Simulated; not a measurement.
# Run report: NbAs, single-point calculation

- system: NbAs (F-43m, 4 atoms in the cell)
- method: DFT PBEsol, scalar-relativistic, plane waves, PAW, spin-polarised

The structure was built on a prototype by a generator; it need not be a known phase. It belongs to a series of runs on one base structure; here: volume dafm0: 1.0 V/V0.

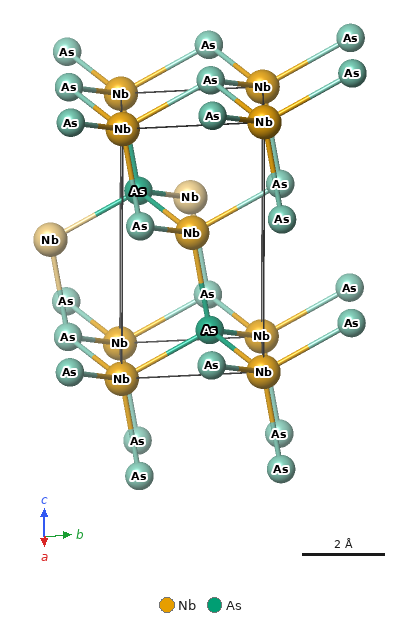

**Figure 1.** The structure (ball-and-stick view of the reduced cell, seen at an oblique angle; neighbours outside the cell are drawn fainter). An atom can appear more than once, as a periodic image.

**Input file**
```yaml
crystal:
  lattice:
    - [0.0, 2.8723581278, 2.8723581278]
    - [2.8723581278, 0.0, 2.8723581278]
    - [5.7447162557, 5.7447162557, 0.0]
  atoms:
    - { symbol: Nb, position: [1.0, 0.0, 0.0], spin: 1.0 }
    - { symbol: As, position: [0.25, 0.25, 0.125] }
    - { symbol: Nb, position: [1.0, 0.0, 0.5], spin: -1.0 }
    - { symbol: As, position: [0.25, 0.25, 0.625] }
basis:
  ecutwfc: 420
kpoints:
  mp_grid: { grid: [12, 12, 6] }
hamiltonian:
  xc: pbesol
scf:
  occupations: { method: gaussian, width: 0.1 }
  lower_state_search: "off"
output:
  forces: true
  stress: true
  eigenvalues: true
  populations: true
magnetization:
  spin_polarized: true
```

Launched with:
```bash
dft run input.yaml --threads 1 --pin off --max-ram 2560MiB --backend cpu --events-out ev --progress --plain --runs-dir out
```

**Log**
```
Engine: dft, x86_64-unknown-linux-gnu
Pseudopotentials: kind: paw
Pseudopotential: Nb, paw, valence charge 13, recommended cutoff 420 eV (normal), Nb.paw
Pseudopotential: As, paw, valence charge 15, recommended cutoff 420 eV (normal), As.paw
Functional definition: PBEsol
  exchange = pbesol_x
  correlation = pbesol_c
Crystal: 4 atoms, lattice volume = 94.793 Å³
Basis set: ecut = 420 eV, 1853 PW (Γ), exchange–correlation on 60×60×120 points (8 copies of the dense FFT grid, shifted against one another)
Bands: 35, of which v1, the nominal top of the filled ones, is band 28 counted from 1 (27 counted from 0)
Symmetry: 6 space group operations
Space group: R3m (ITA 160), of the structure as read, at distance tolerance 4.6e-5 Å
Magnetic group: BNS 160.68 (UNI 1298), of the structure as read, at distance tolerance 4.6e-5 Å
k-points: 98 of 864 (time reversal used)
Non-local potential: Nb, projectors of the file, l = 0: 3, l = 1: 2, l = 2: 2, l = 3: 1
Non-local potential: As, projectors of the file, l = 0: 2, l = 1: 2, l = 2: 3, l = 3: 1
PAW form: soft (Blöchl's): semilocal exchange-correlation on the pseudo side does not see the compensation charge
PAW frozen core: Nb, regenerated for the run's functional, and the local potential with it (the file was generated under x = pbe(κ = 0.804, μ = 0.2195149727645171), c = pbe(β = 0.06672455060314922))
PAW frozen core: As, regenerated for the run's functional, and the local potential with it (the file was generated under x = pbe(κ = 0.804, μ = 0.2195149727645171), c = pbe(β = 0.06672455060314922))
PAW one-centre angular grid: Nb, 590 points (default); XC on 64 Gauss nodes
PAW one-centre angular grid: As, 590 points (default); XC on 64 Gauss nodes
Initial density: superposition of atomic densities (chi_scale 0.1, normalization cell)
Starting moments: Σ|m| = 2 μB on 2 of 4 sites
Starting magnetic order: antiferromagnet; a translation exchanges its spin sublattices: spin-degenerate at every k-point
Initial wavefunctions: pseudopotential atomic-orbital guess
Functional: x = pbesol(κ = 0.804, μ = 0.12345679012345678), c = pbesol(β = 0.046)
SCF iter   1: F=—  HF=-18617.617545 eV  |F-HF|=—  |Δ(HF+E_count)|=         —  Δρ=4.14e-2 (↑4.14e-2 ↓4.14e-2)  dr2=8.16e0  dr2_m=4.22e-1  M=0.000 μB ∫|m|=0.950 μB  β_m=0.30  ethr=3.10e-3  ⟨swp⟩=5.8  Hψ=13704  notcnv=0
preconditioner: auto → Kerker (q_TF=auto, 2.499 Å⁻¹)  [metal: Δε(μ)=0.008 eV  Ē_g=6.952 eV  σ=0.100 eV  W_gap=0.05  n_scr=28 (ndim 8)  ℏωp=17.1 eV  f_vac=0.000  D(μ)=3.78/eV (n_scr^D=28)]
spin=Collinear: Kerker preconditioning applied to the charge; magnetization (m = ρ↑ − ρ↓) channel mixes plain (no charge-response kernel on spin).
SCF iter   2: F=—  HF=-18616.313025 eV  |F-HF|=—  |Δ(HF+E_count)|=    1.30e0  Δρ=2.77e-2 (↑2.77e-2 ↓2.77e-2)  dr2=3.32e0  dr2_m=2.04e-1  M=0.000 μB ∫|m|=0.960 μB  β_m=0.30  ethr=3.10e-3  ⟨swp⟩=2.1  Hψ=5271  notcnv=0  defer=126
SCF iter   3: F=—  HF=-18615.503862 eV  |F-HF|=—  |Δ(HF+E_count)|=   8.09e-1  Δρ=1.19e-2 (↑1.19e-2 ↓1.19e-2)  dr2=1.21e-1  dr2_m=8.01e-2  M=0.000 μB ∫|m|=1.074 μB  β_m=0.30  ethr=3.10e-3  ⟨swp⟩=3.2  Hψ=5821  notcnv=0  defer=126
SCF iter   4: F=—  HF=-18615.513607 eV  |F-HF|=—  |Δ(HF+E_count)|=   9.75e-3  Δρ=8.40e-3 (↑8.40e-3 ↓8.40e-3)  dr2=5.83e-2  dr2_m=4.90e-2  M=0.000 μB ∫|m|=1.010 μB  β_m=0.30  ethr=2.17e-4  ⟨swp⟩=2.2  Hψ=7345  notcnv=0  defer=106
SCF iter   5: F=—  HF=-18615.514926 eV  |F-HF|=—  |Δ(HF+E_count)|=   1.32e-3  Δρ=5.59e-3 (↑5.59e-3 ↓5.59e-3)  dr2=3.83e-3  dr2_m=2.63e-2  M=0.000 μB ∫|m|=0.993 μB  β_m=0.30  ethr=1.04e-4  ⟨swp⟩=2.0  Hψ=4698  notcnv=0  defer=106
SCF iter   6: F=—  HF=-18615.518596 eV  |F-HF|=—  |Δ(HF+E_count)|=   3.67e-3  Δρ=4.28e-3 (↑4.28e-3 ↓4.28e-3)  dr2=1.85e-3  dr2_m=1.56e-2  M=0.000 μB ∫|m|=0.962 μB  β_m=0.30  ethr=6.84e-6  ⟨swp⟩=2.0  Hψ=6102  notcnv=0  defer=106
SCF iter   7: F=—  HF=-18615.521530 eV  |F-HF|=—  |Δ(HF+E_count)|=   2.93e-3  Δρ=3.19e-3 (↑3.19e-3 ↓3.19e-3)  dr2=1.99e-4  dr2_m=8.78e-3  M=0.000 μB ∫|m|=0.945 μB  β_m=0.30  ethr=3.30e-6  ⟨swp⟩=2.0  Hψ=4614  notcnv=0  defer=106
Mixer restart at iter 7: flushing history
spin-set hold released at iteration 7 (site moments contracting): the magnetisation degrees of freedom join the quasi-Newton model from the next iteration; the mixer history was flushed
SCF iter   8: F=—  HF=-18615.523140 eV  |F-HF|=—  |Δ(HF+E_count)|=   1.61e-3  Δρ=2.44e-3 (↑2.44e-3 ↓2.44e-3)  dr2=1.21e-4  dr2_m=5.14e-3  M=0.000 μB ∫|m|=0.927 μB  β_m=0.65  ethr=3.54e-7  ⟨swp⟩=2.0  Hψ=5908  notcnv=0  defer=106
SCF iter   9: F=—  HF=-18615.525993 eV  |F-HF|=—  |Δ(HF+E_count)|=   2.85e-3  Δρ=4.21e-4 (↑4.21e-4 ↓4.21e-4)  dr2=3.36e-5  dr2_m=1.49e-4  M=0.000 μB ∫|m|=0.858 μB  β_m=0.62  ethr=2.17e-7  ⟨swp⟩=2.8  Hψ=6276  notcnv=0  defer=106
SCF iter  10: F=—  HF=-18615.526118 eV  |F-HF|=—  |Δ(HF+E_count)|=   1.25e-4  Δρ=2.74e-4 (↑2.74e-4 ↓2.74e-4)  dr2=3.53e-6  dr2_m=6.43e-5  M=0.000 μB ∫|m|=0.835 μB  β_m=0.81  ethr=5.99e-8  ⟨swp⟩=2.0  Hψ=6045  notcnv=0  defer=106
SCF iter  11: F=—  HF=-18615.526399 eV  |F-HF|=—  |Δ(HF+E_count)|=   2.81e-4  Δρ=1.84e-4 (↑1.84e-4 ↓1.84e-4)  dr2=1.67e-6  dr2_m=2.90e-5  M=0.000 μB ∫|m|=0.781 μB  β_m=0.91  ethr=6.31e-9  ⟨swp⟩=3.0  Hψ=7135  notcnv=0  defer=106
SCF iter  12: F=—  HF=-18615.526542 eV  |F-HF|=—  |Δ(HF+E_count)|=   1.43e-4  Δρ=1.23e-4 (↑1.23e-4 ↓1.23e-4)  dr2=2.96e-6  dr2_m=1.28e-5  M=0.000 μB ∫|m|=0.739 μB  β_m=0.95  ethr=2.98e-9  ⟨swp⟩=3.0  Hψ=7762  notcnv=0  defer=106
SCF iter  13: F=—  HF=-18615.526648 eV  |F-HF|=—  |Δ(HF+E_count)|=   1.06e-4  Δρ=1.89e-5 (↑1.89e-5 ↓1.89e-5)  dr2=6.49e-7  dr2_m=2.08e-7  M=0.000 μB ∫|m|=0.664 μB  β_m=0.98  ethr=2.98e-9  ⟨swp⟩=3.2  Hψ=8987  notcnv=0  defer=106
SCF iter  14: F=—  HF=-18615.526650 eV  |F-HF|=—  |Δ(HF+E_count)|=   1.71e-6  Δρ=5.39e-6 (↑5.39e-6 ↓5.39e-6)  dr2=1.21e-7  dr2_m=8.89e-9  M=0.000 μB ∫|m|=0.654 μB  β_m=0.99  ethr=1.16e-9  ⟨swp⟩=2.6  Hψ=6264  notcnv=0  defer=106
iter 15 did not close the SCF: its close was put off for a magnetic moment that had not settled (scf_convergence_deferred on its scf_iter line)
SCF iter  15: F=-18615.526650 eV  HF=-18615.526650 eV  |F-HF|=3.55e-9  |Δ(HF+E_count)|=   4.04e-8  Δρ=1.92e-6 (↑1.92e-6 ↓1.92e-6)  dr2=9.61e-9  dr2_m=1.58e-9  M=0.000 μB ∫|m|=0.652 μB  β_m=0.99  ethr=1.79e-10  ⟨swp⟩=10.4  Hψ=13663  notcnv=0
iter 16 did not close the SCF: its close was put off for a magnetic moment that had not settled (scf_convergence_deferred on its scf_iter line)
SCF iter  16: F=-18615.526650 eV  HF=-18615.526650 eV  |F-HF|=1.96e-10  |Δ(HF+E_count)|=   9.63e-9  Δρ=5.27e-7 (↑5.27e-7 ↓5.27e-7)  dr2=4.89e-10  dr2_m=1.75e-10  M=0.000 μB ∫|m|=0.652 μB  β_m=1.00  ethr=1.72e-11  ⟨swp⟩=1.0  Hψ=9966  notcnv=0
SCF iter  17: F=-18615.526650 eV  HF=-18615.526650 eV  |F-HF|=1.09e-11  |Δ(HF+E_count)|=   1.22e-9  Δρ=1.51e-7 (↑1.51e-7 ↓1.51e-7)  dr2=3.75e-11  dr2_m=1.53e-11  M=0.000 μB ∫|m|=0.653 μB  ethr=1.00e-12  ⟨swp⟩=1.0  Hψ=10867  notcnv=0
SCF 1 converged in 17 iterations: F = -18615.526650 eV  dr2 = 3.75e-11
  greatest PAW one-centre occupation: 0.999 electrons in one spin orbital (limit 2), on the As atom at site 3 (counted from 0), in its partial waves of l = 2
```

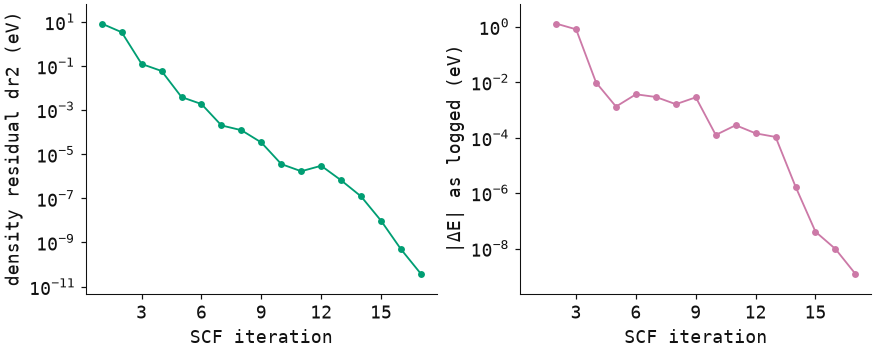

**Figure 2.** Convergence of the self-consistent field: density residual dr2 and size of the energy change against the SCF iteration. The residual falls almost steadily, with no more than small rises.

```
SCF converged after 17 iterations
Magnetization: 0.0000 μB (28.0000 up, 28.0000 down)
Absolute magnetization: 0.6529 μB (∫|ρ↑−ρ↓|, with the PAW one-centre terms)
Spin contamination: 0.1212 ħ² per cell (⟨S²⟩ above its minimum at these occupations)
Per-site moments (μB) at R_I (Å): [(0.19260931904748518, 1.0261082318216073), (-0.0032507192515234605, 1.0261082318216073), (-0.19260931904748518, 1.0261082318216073), (0.00325071925152347, 1.0261082318216073)]
Free energy (F): -18615.526650 eV
Harris-Foulkes:  -18615.526650 eV  (|F-HF|=1.09e-11)
Internal energy: -18615.504024 eV  (E = F + TS)
E sigma→0 (E₀):  -18615.515337 eV
Entropy (-TS):   -0.022626 eV (-5.657 meV/atom)
Fermi energy:    10.931333 eV
--- Per-component energies (eV) ---
  E_band       = -778.632859
  E_kinetic    = 993.968035
  E_local      = -5821.051605  (includes V_loc(G=0)·N_el)
  E_nonlocal   = -1089.901525
  E_hartree    = 2737.493944
  E_xc         = -503.443081
  E_vxc        = -579.745789  (∫ρ·V_xc dr)
  E_paw        = -9622.938963  (= ΣΔE_a)
  E_vpaw       = 243.110055  (= ΣTr[D̂ρ^β])
  E_aug_tail   = 0.000029  (compensation charges beyond the density's cutoff)
  E_ewald      = -5311.941132
  E_core_change = 2.310275  (= ΣΔE_core)
  E_smearing   = -0.022626  (= −TS)
  E_closure    = 0.000000  (closes the sum)
  Σ components = -18615.526650   (vs F -18615.526650, Δ=0.00e0)
--- Forces (eV/Å), atoms counted from 1 ---
  atom   1  Nb     0.00978525     0.00978525    -0.00978525
  atom   2  As    -0.00978508    -0.00978508     0.00978508
  atom   3  Nb     0.00978525     0.00978525    -0.00978525
  atom   4  As    -0.00978508    -0.00978508     0.00978508
  max |Σ_I F_I| component: 3.43e-7 eV/Å
--- Stress (GPa, compression-positive) ---
        0.120386       0.032847      -0.032847
        0.032847       0.120386      -0.032847
       -0.032847      -0.032847       0.120386
  P = ⅓ Tr σ = 0.1204 GPa (1.204 kbar)
--- Band table (eV; the first three rows and the last of 196) ---
  k-point 0 ↑: bands = ["-44.4344", "-44.2810", "-24.3828", "-24.3825", "-24.3825", "-24.3773", "-24.3773", "-24.3612", "-24.3429", "-24.3429", "-24.3422", "-24.3422", "-20.6043", "-20.5415", "-20.5415", "-20.3949", "-20.3713", "-20.3713", "-0.9506", "-0.0347", "6.6668", "7.4018", "7.4018", "7.4030", "7.8200", "7.8200", "10.9145", "10.9145", "11.3759", "11.3759", "11.6012", "13.2289", "14.3158", "14.3158", "15.3745"]
  k-point 1 ↑: bands = ["-44.4344", "-44.2810", "-24.3822", "-24.3822", "-24.3814", "-24.3777", "-24.3777", "-24.3627", "-24.3429", "-24.3429", "-24.3422", "-24.3422", "-20.6011", "-20.5414", "-20.5414", "-20.3981", "-20.3714", "-20.3714", "-0.8930", "-0.0995", "6.6618", "7.2987", "7.4382", "7.4382", "7.8056", "7.8056", "10.8749", "10.8749", "11.2639", "11.2639", "11.8976", "13.4689", "14.5774", "14.5774", "15.4195"]
  k-point 2 ↑: bands = ["-44.4344", "-44.2811", "-24.3812", "-24.3812", "-24.3786", "-24.3786", "-24.3775", "-24.3667", "-24.3429", "-24.3429", "-24.3422", "-24.3422", "-20.5943", "-20.5412", "-20.5412", "-20.4050", "-20.3716", "-20.3716", "-0.7327", "-0.2743", "6.6948", "7.0618", "7.5325", "7.5325", "7.7560", "7.7560", "10.7923", "10.7923", "11.0748", "11.0748", "12.6843", "13.9666", "15.1924", "15.1924", "15.4604"]
  k-point 97 ↓: bands = ["-44.4316", "-44.2782", "-24.3750", "-24.3743", "-24.3734", "-24.3730", "-24.3600", "-24.3594", "-24.3435", "-24.3434", "-24.3423", "-24.3423", "-20.6146", "-20.5861", "-20.5823", "-20.4388", "-20.4119", "-20.3972", "0.1923", "0.1973", "6.9411", "6.9606", "7.5020", "7.5525", "8.4062", "8.4317", "10.0666", "10.1386", "10.9841", "11.0896", "11.8315", "11.9855", "13.0409", "13.1708", "14.0026"]
--- Löwdin populations: 4 sites ---
  site symbol       q [e]    m [muB]
     0     Nb     12.7424     0.3239
     1     As     15.1655    -0.0145
     2     Nb     12.7424    -0.3239
     3     As     15.1655     0.0145
  spilling = 0.003291 (of n_electrons = 56.000000)
```

**File populations.tsv**
```
# site	symbol	l	j	q_up	q_dn
# orbitals = lowdin
# n_electrons = 56.000000
# spilling = 0.003291
0	Nb	0_4S	-	0.969406	0.969439
0	Nb	0_5S	-	0.274175	0.269900
0	Nb	1_4P	-	2.986681	2.986654
0	Nb	2_4D	-	2.302876	1.983240
1	As	0_4S	-	0.765626	0.766817
1	As	1_4P	-	1.811562	1.825017
1	As	2_3D	-	4.998296	4.998162
2	Nb	0_4S	-	0.969439	0.969406
2	Nb	0_5S	-	0.269900	0.274175
2	Nb	1_4P	-	2.986654	2.986681
2	Nb	2_4D	-	1.983240	2.302876
3	As	0_4S	-	0.766817	0.765626
3	As	1_4P	-	1.825017	1.811562
3	As	2_3D	-	4.998162	4.998296
```

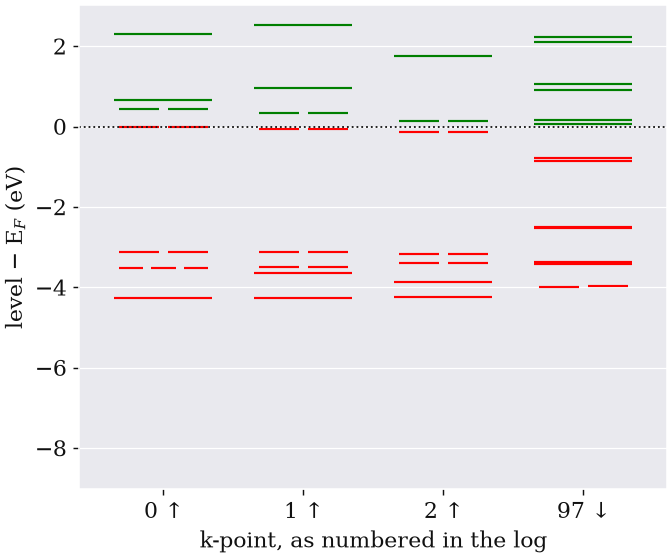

**Figure 3.** Kohn–Sham levels near the Fermi level (dotted) at the few k-points that the log prints; levels within 0.02 eV of each other stand side by side. The system is metallic on the full mesh.

**Key numbers**

```csv
quantity,value
outcome,converged
space group (tolerance 0.01 Å),F-43m (216)
electrons treated,56
free energy,−18615.5267 eV
Fermi energy,10.931 eV
gap on the k-point mesh,none (metallic)
net moment of the cell,0.00 μB
integrated absolute moment,0.65 μB
pressure,0.12 GPa
largest force (length of the vector),0.017 eV/Å
hardware,"1 thread of Oxide Virtual Turin-like (Zen 5), 32 GiB of memory available, shared host"
wall time,50 s
peak memory,0.65 GiB
```
